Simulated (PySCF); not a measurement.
## Electronic structure of C₄H₁₁NSi₂ in real space

```yaml
atoms:
  - { symbol: C, position_ang: [2.7194, 0.1891, 0.0604] }
  - { symbol: N, position_ang: [1.4695, -0.1988, 0.6802] }
  - { symbol: C, position_ang: [0.2771, 0.4860, 0.1860] }
  - { symbol: C, position_ang: [-0.1680, -0.0087, -1.1636] }
  - { symbol: C, position_ang: [-1.3945, -0.4468, -1.4289] }
  - { symbol: Si, position_ang: [-2.6864, -0.4349, -0.0538] }
  - { symbol: Si, position_ang: [-1.1417, 0.3157, 1.4879] }
  - { symbol: H, position_ang: [3.5329, -0.3424, 0.5539] }
  - { symbol: H, position_ang: [2.7802, -0.0160, -1.0189] }
  - { symbol: H, position_ang: [2.8632, 1.2598, 0.2136] }
  - { symbol: H, position_ang: [1.3344, -1.2018, 0.5952] }
  - { symbol: H, position_ang: [0.5540, 1.5431, 0.0855] }
  - { symbol: H, position_ang: [0.6032, -0.0195, -1.9296] }
  - { symbol: H, position_ang: [-1.6225, -0.8019, -2.4252] }
  - { symbol: H, position_ang: [-3.2594, -1.7811, 0.0922] }
  - { symbol: H, position_ang: [-3.8003, 0.4488, -0.4243] }
  - { symbol: H, position_ang: [-1.3776, 1.6185, 2.1210] }
  - { symbol: H, position_ang: [-0.6921, -0.6029, 2.5366] }
```

Geometry: GFN2-xTB.

These are results of PBE0/pcSseg-1, SCF density, gas phase, non-relativistic (PySCF), not measurements.

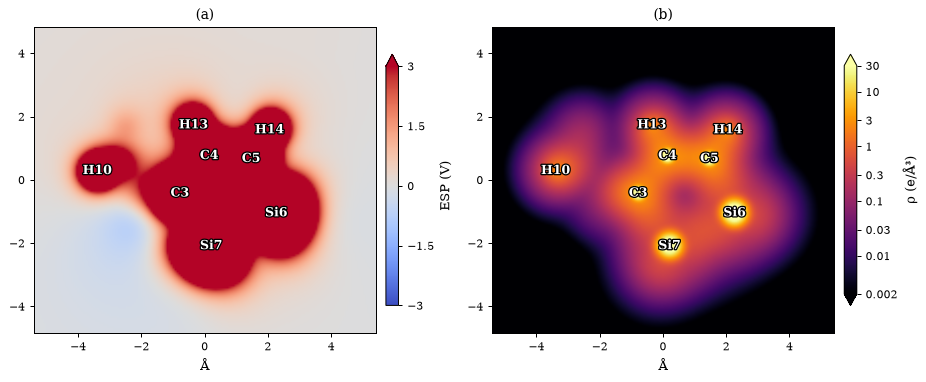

Figure 1. (a) molecular electrostatic potential; (b) total electron density on the plane of atoms Si6, C5 and H14.

**Interpret the plot.**

The plane passes through C, Si and H nuclei.
C–C (1.33 Å): ρ at the midpoint is about 2.3 e/Å³.
C–Si (1.89 Å): ρ at the midpoint is about 0.92 e/Å³.
Si–Si (2.31 Å): ρ is about 0.66 e/Å³ halfway.
C–C (1.50 Å): ρ is about 1.7 e/Å³ halfway.
C–Si (1.93 Å): ρ at the midpoint is about 0.89 e/Å³.
In this plane, outside the dense part of the molecule, the potential is most negative (−0.7 V) near N2, which lies off the plane.

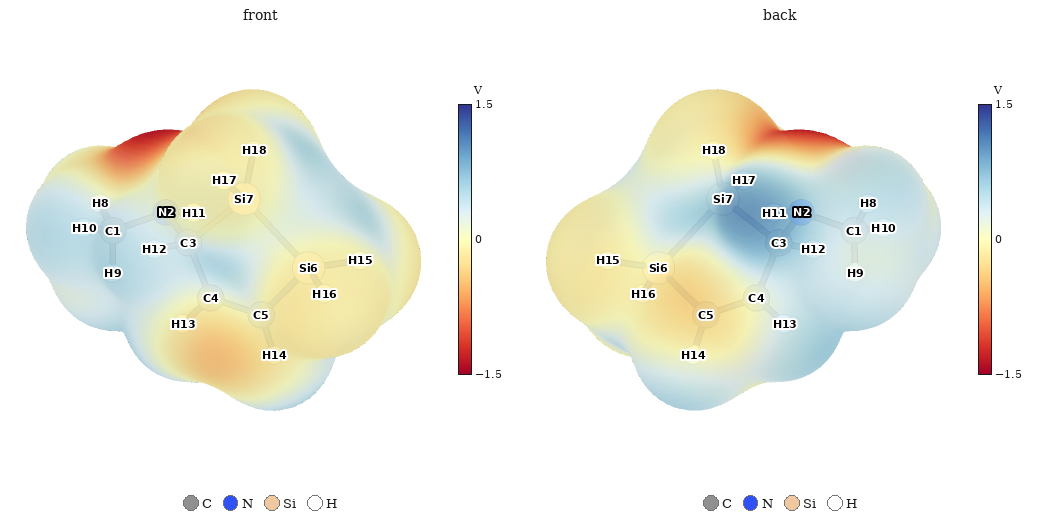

Figure 2. The electrostatic potential painted on the density surface at 0.001 e/bohr³, seen from the front and from behind; the colour scale runs from red (negative) to blue (positive).

**Describe the electrostatic potential map.**

The most negative region (about −1.3 V) lies over N2, the most positive (about +1.0 V) over H11. N2 is a likely acceptor of a hydrogen bond.

**What dipole moment does the calculation give?**

Its dipole moment is 1.29 D.

Run time: the PBE0/pcSseg-1 NMR shielding run behind this (18 atoms in its input) needed 2.1 min of wall time on one thread of Intel Xeon at 2.5 GHz, with a peak memory of 0.84 GiB. The host was shared with other jobs.
